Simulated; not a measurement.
# Breaking a chain at one bond: linear In chain

Runs of a linear In chain, by LDA; each point is a run of its own. Spin–orbit coupling is left out. Both spins are treated alike. The vertical scale is logarithmic.

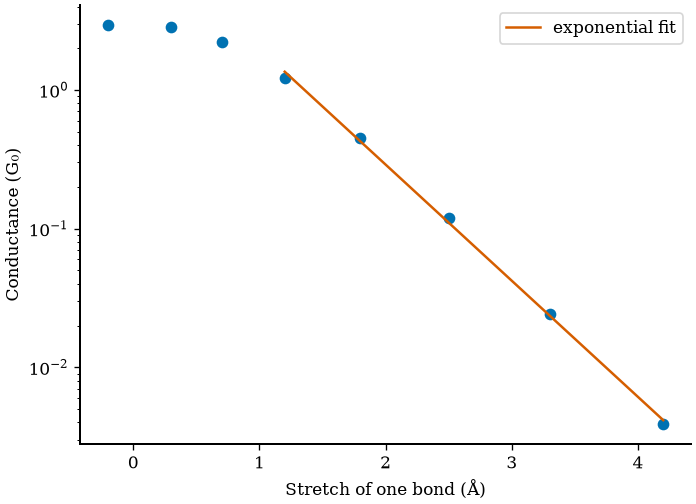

With the bond near its usual length the chain conducts 2.95 G₀; stretched by 4.2 Å it has 0.0039 G₀ left. Beyond 0.9 Å of stretch the conductance falls by a factor e for every 0.52 Å, which is a decay of β = 1.93 per Å.

```
Stretch of one bond (Å)  Conductance (G₀)
                   −0.2              2.95
                    0.3              2.85
                    0.7              2.23
                    1.2              1.23
                    1.8             0.451
                    2.5             0.119
                    3.3            0.0242
                    4.2           0.00390
```

Unless a measurement is named, the values are calculated.

Wall times in the study that this comes from, which may hold more runs than are used here (SCF, transmission and DOS, LDA, In, 12 atoms, k-mesh 1×1×4, cutoff 420 eV): 8 runs, 76 s to 1.9 min each, on 4 threads of AMD EPYC 7R43 (Zen 3), shared host.
